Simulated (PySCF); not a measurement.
## Electronic structure of C$_{3}$H$_{9}$BOSi$_{2}$ in real space

```yaml
atoms:
  - { symbol: B, position_ang: [0.1618, -1.3359, 2.2561] }
  - { symbol: Si, position_ang: [-0.1360, 0.3986, 1.4044] }
  - { symbol: C, position_ang: [1.0111, 0.6418, -0.0417] }
  - { symbol: C, position_ang: [1.7426, 0.7760, -0.9910] }
  - { symbol: C, position_ang: [2.6218, 0.9514, -2.1274] }
  - { symbol: O, position_ang: [-1.6758, 0.5358, 0.8473] }
  - { symbol: Si, position_ang: [-2.9390, 0.4459, -0.1464] }
  - { symbol: H, position_ang: [1.1142, -1.5135, 2.9122] }
  - { symbol: H, position_ang: [-0.5712, -2.2393, 2.1347] }
  - { symbol: H, position_ang: [-0.0229, 1.6288, 2.2151] }
  - { symbol: H, position_ang: [2.9192, 1.9968, -2.2103] }
  - { symbol: H, position_ang: [2.1099, 0.6567, -3.0435] }
  - { symbol: H, position_ang: [3.5154, 0.3382, -2.0086] }
  - { symbol: H, position_ang: [-4.0928, 0.7772, 0.6885] }
  - { symbol: H, position_ang: [-3.0210, -0.9203, -0.6688] }
  - { symbol: H, position_ang: [-2.7449, 1.4056, -1.2322] }
```

Geometry: GFN2-xTB.

All numbers below come from PBE0/pcSseg-1, SCF density, gas phase, non-relativistic in PySCF 2.14.0.

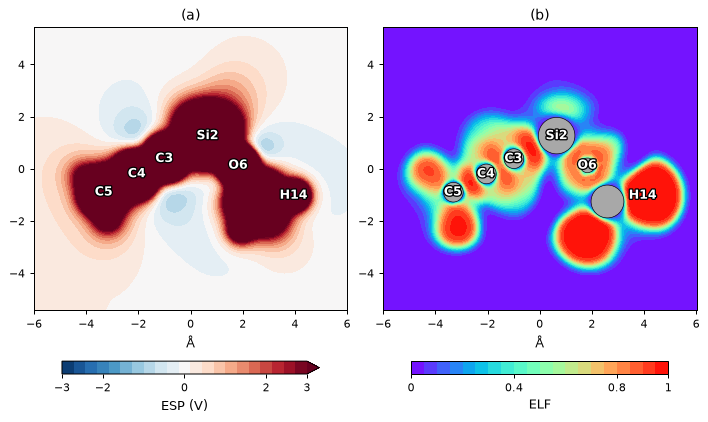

Figure 1. (a) molecular electrostatic potential; (b) electron localisation function on the plane of atoms C3, Si2 and O6. Grey discs cover the atomic cores in the ELF map.

### What does the map show?

The section cuts through Si, C, O and H sites.
C–C (1.21 Å): the ELF peaks at about 0.85 between the atoms: a short, multiple covalent bond.
C–Si (1.86 Å): the ELF peaks at about 0.95 between the atoms: localised, covalent bonding.
The ELF also peaks beside O6, away from the bonds: lone-pair regions.
In this plane, outside the dense part of the molecule, the potential is most negative (−0.9 V) near C3.

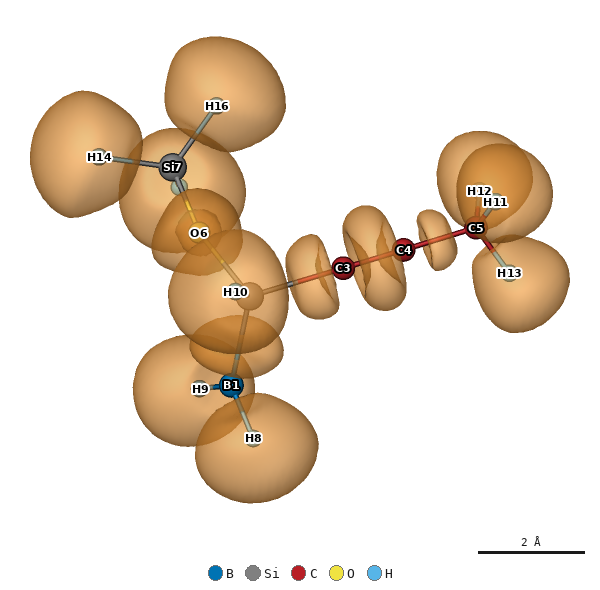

Figure 2. Isosurface of the ELF at 0.75 (orange), seen at a tilt. Only the valence region is drawn (cores and ρ < 0.01 e/Å³ removed).

### Identify the bonds, lone pairs and shells in this picture.

At this value the surface marks out one region between bonded B–Si atoms (shared pairs), two regions between bonded C–C atoms (shared pairs), one region between bonded C–Si atoms (shared pairs), nine regions around hydrogen nuclei and one region on O in which the atom's valence shell and bonds are merged. Profiles from the grid: Si–O (1.61 Å): the ELF peaks at about 0.85 between the atoms: a polar covalent bond.

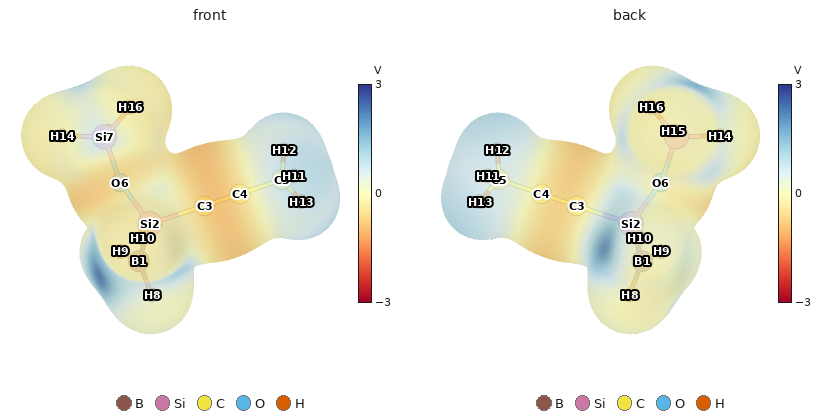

Figure 3. The electrostatic potential painted on the density surface at 0.002 e/bohr³, seen from the front and from behind; the colour scale runs from red (negative) to blue (positive).

### Describe the electrostatic potential map.

The most negative region (about −0.9 V) lies over C3 and C4, the most positive (about +2.1 V) over B1.

### What dipole moment does the calculation give?

Its dipole moment is 1.74 D.

Timing: the PBE0/pcSseg-1 NMR shielding run behind this (16 atoms in its input) took 72 s of wall time on one thread of Arm Neoverse N1, with a peak memory of 0.81 GiB. The host was shared with other jobs, which can slow a run.
